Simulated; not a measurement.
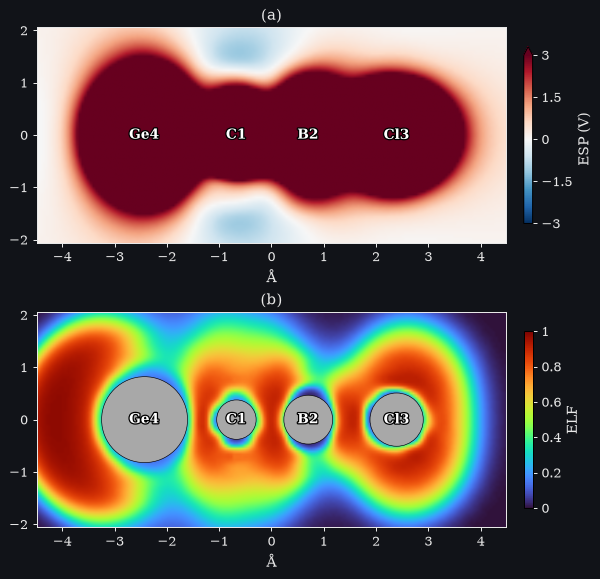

CBClGe (SMILES ClB=[C]=[Ge]). (a) molecular electrostatic potential; (b) ELF on a plane that holds the molecular axis. Grey discs cover the atomic cores in the ELF map.

Geometry: PBE0-D3(BJ)/def2-SVP.

These are results of isolated molecule in a Gaussian basis; Kohn-Sham density functional theory, functional PBE0, not measurements.

**What does the map show?**

The plane passes through C, B, Cl and Ge nuclei.
C–B (1.37 Å): the ELF peaks at about 0.90 between the atoms; localised, covalent bonding.
B–Cl (1.69 Å): the ELF peaks at about 0.90 between the atoms; a short, strongly polar bond.
C–Ge (1.76 Å): the ELF peaks at about 0.85 in the valence shell of C, 0.6 Å from its nucleus, and is about 0.45 at the midpoint.
The ELF also peaks beside Cl3, away from the bonds: lone-pair regions.
Outside the dense part of the molecule the potential is most negative (−1.1 V) near C1.

The run behind this (4 atoms in its input) took 15 s (wall time) on one thread of AMD EPYC (Zen 3). The host was shared, so the time is rough. The program was a development build.
